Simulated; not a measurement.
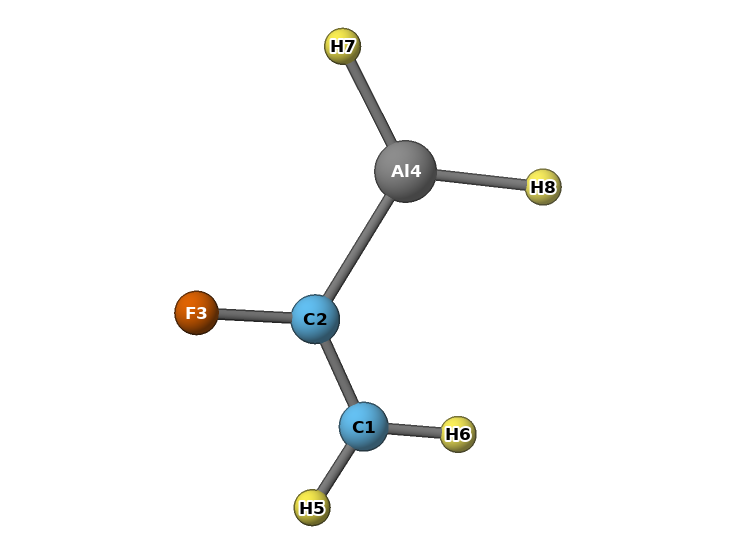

Atoms carry their numbers in the input. The computed structure is the end point of a PBE0-D4/def2-TZVP optimisation. No frequency run is at hand to confirm it as a minimum.

Estimate the angles C2–C1–H5, C2–C1–H6, H5–C1–H6, C1–C2–F3, C1–C2–Al4, F3–C2–Al4, C2–Al4–H7, C2–Al4–H8, H7–Al4–H8.

| angle | degrees |
| --- | --- |
| C2–C1–H5 | 122.4 |
| C2–C1–H6 | 119.3 |
| H5–C1–H6 | 118.3 |
| C1–C2–F3 | 117.6 |
| C1–C2–Al4 | 123.4 |
| F3–C2–Al4 | 118.9 |
| C2–Al4–H7 | 121.0 |
| C2–Al4–H8 | 115.5 |
| H7–Al4–H8 | 123.4 |

Timing: the PBE0-D4/def2-TZVP run behind this (8 atoms in its input) took 29 s of wall time on 2 threads of Arm Neoverse V1. The host was shared, so the time is rough. The program was a development build.
